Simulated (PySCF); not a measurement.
**Run report: C$_{5}$H$_{4}$F$_{2}$O, NMR shielding calculation**

System: C$_{5}$H$_{4}$F$_{2}$O, SMILES FC(F)c1ccoc1.
Method: GIAO PBE0/pcSseg-1 NMR shielding, non-relativistic, gas phase (PySCF 2.14.0).

The geometry comes from this level: GFN2-xTB. Figures and captions count atoms from 1; the log counts them from 0 in places.

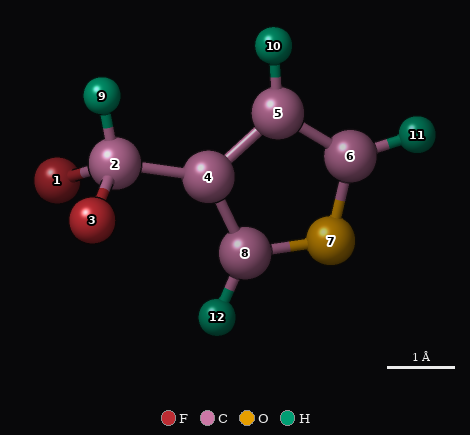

*The structure (ball-and-stick view, seen at a tilt; atoms are numbered from 1 in the order of the input).*

Bond lengths as drawn: C–C 1.36 to 1.49 Å, C–F 1.36 Å, C–H 1.07 to 1.10 Å and C–O 1.33 to 1.34 Å.

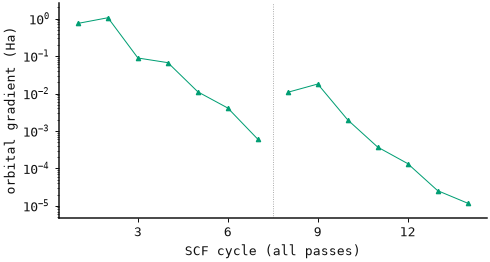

*Convergence of the self-consistent field: orbital gradient against the SCF cycle. The dotted line marks the change from a coarse to the final integration grid.*

The first 7 cycles use a coarse grid, the final grid takes over at cycle 8, and the field converges after 14 cycles in all.

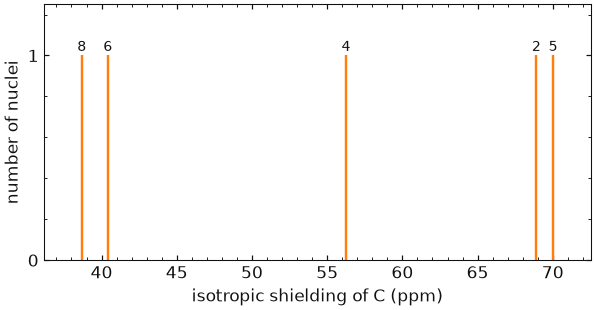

*Isotropic shieldings of the carbon nuclei in this fixed geometry, labelled by atom number; shielding grows to the right, so chemical shift grows to the left.*

The least shielded is C8 (38.7 ppm), the most shielded C5 (70.0 ppm).

The input and output of the run follow.

**Input file**
```
{"job": {"xc": "PBE0", "basis": "pcSseg-1", "kind": "nmr", "pop": false}, "charge": 0, "multiplicity": 1}
F      2.361480     0.296051    -0.971128
C      1.712195    -0.033284     0.177774
F      2.155084     0.849595     1.112769
C      0.235717     0.049719     0.009074
C     -0.710701    -0.994829     0.188537
C     -1.922056    -0.438904    -0.079328
O     -1.788275     0.855537    -0.405910
C     -0.488929     1.151258    -0.353011
H      2.050918    -1.036786     0.477746
H     -0.506461    -2.005355     0.474872
H     -2.913119    -0.846139    -0.072339
H     -0.184656     2.152452    -0.585083
```

The first line tells a small driver script what to run in PySCF; the rest is the geometry in Å.

Run as:
```bash
OMP_NUM_THREADS=1 python <driver script> task.json out
```

**The program's output**
```
coarse grid: 11168 points
cycle   1  E = -467.1126041292  dE =  1.574e+00  |g| = 7.472e-01  |ddm| = 3.297e+00
cycle   2  E = -467.0332454711  dE =  7.936e-02  |g| = 1.058e+00  |ddm| = 1.125e+00
cycle   3  E = -467.2072248304  dE = -1.740e-01  |g| = 8.880e-02  |ddm| = 6.605e-01
cycle   4  E = -467.2079417576  dE = -7.169e-04  |g| = 6.668e-02  |ddm| = 1.187e-01
cycle   5  E = -467.2089412397  dE = -9.995e-04  |g| = 1.107e-02  |ddm| = 6.118e-02
cycle   6  E = -467.2089646903  dE = -2.345e-05  |g| = 4.085e-03  |ddm| = 1.328e-02
cycle   7  E = -467.2089681029  dE = -3.413e-06  |g| = 6.010e-04  |ddm| = 3.518e-03
final grid: 111944 points
cycle   8  E = -467.2793362725  dE = -3.416e-05  |g| = 1.078e-02  |ddm| = 3.328e-02
cycle   9  E = -467.2792994603  dE =  3.681e-05  |g| = 1.792e-02  |ddm| = 1.913e-02
cycle  10  E = -467.2793570515  dE = -5.759e-05  |g| = 1.972e-03  |ddm| = 1.267e-02
cycle  11  E = -467.2793579692  dE = -9.177e-07  |g| = 3.699e-04  |ddm| = 1.920e-03
cycle  12  E = -467.2793579941  dE = -2.487e-08  |g| = 1.342e-04  |ddm| = 4.021e-04
cycle  13  E = -467.2793579980  dE = -3.927e-09  |g| = 2.537e-05  |ddm| = 1.300e-04
cycle  14  E = -467.2793579981  dE = -1.179e-10  |g| = 1.175e-05  |ddm| = 3.045e-05
converged SCF energy = -467.2793579981

GIAO shielding tensors (ppm)
atom      isotropic    diamagn.    paramagn.     s11        s22        s33       span
  0 F      288.032     471.530    -183.498    189.749    320.869    353.479    163.730
  1 C       68.907     233.393    -164.486     52.360     69.747     84.615     32.256
  2 F      288.330     471.537    -183.207    189.951    321.346    353.693    163.742
  3 C       56.253     263.765    -207.512    -20.445     43.990    145.213    165.657
  4 C       70.024     251.074    -181.050    -18.188     69.614    158.646    176.834
  5 C       40.417     253.410    -212.994    -34.504     46.691    109.062    143.566
  6 O       27.406     396.163    -368.756   -126.872    -58.408    267.500    394.372
  7 C       38.685     251.244    -212.559    -36.968     39.293    113.729    150.697
  8 H       24.764      27.335      -2.571     21.977     23.882     28.433      6.456
  9 H       24.978      32.016      -7.038     23.183     25.266     26.484      3.301
 10 H       24.210      29.646      -5.437     21.240     25.229     26.160      4.920
 11 H       23.614      30.765      -7.151     20.343     23.678     26.822      6.479
```

**Key numbers**

- outcome: converged
- total energy: −467.279358 hartree
- HOMO: −7.12 eV
- LUMO: −0.29 eV
- dipole moment: 2.31 D
- isotropic shielding, F: 288.0 to 288.3 ppm
- isotropic shielding, C: 38.7 to 70.0 ppm
- isotropic shielding, O: 27.4 ppm
- isotropic shielding, H: 23.6 to 25.0 ppm
- hardware: 1 CPU thread, shared host
- wall time: 15 s
- peak memory: 0.82 GiB

Hardware used: one thread of Arm Neoverse V1. The machine was shared with other jobs.
